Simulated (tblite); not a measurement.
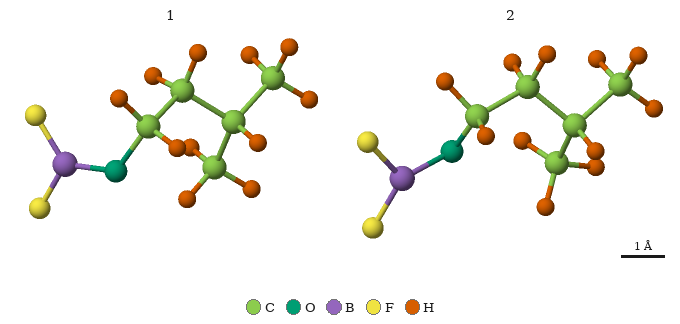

Two geometries of C5H11BF2O, drawn at one scale. One is the start of a relaxation, the other its converged end. Style: ball-and-stick. Shown from a free direction.

Computed with GFN2-xTB geometry optimisation, gas phase in tblite 0.8.0. 

> Which one is relaxed?

Structure 1 is the relaxed one. The largest move after the best rigid fit is that of an F atom, 1.48 Å. Largest moves by element: F 1.48 Å, H 0.95 Å, O 0.92 Å, C 0.60 Å, B 0.55 Å. Some distances before and after: B–O 1.483 → 1.315 Å, B–F 1.466 → 1.331 Å, B–F 1.437 → 1.321 Å, C–O 1.371 → 1.425 Å. Bond angles that change, for instance: C–O–B 106.2° → 124.8°, O–C–H 115.6° → 105.6°, O–B–F 117.3° → 124.8°. Groups turn about C–O by about 100°, C–C by about 30°, B–O by about 30°. After 152 geometry steps the energy has fallen by 192.6 kJ/mol. The run took 1.1 s on 1 thread of Arm Neoverse V1, with other jobs on the host.
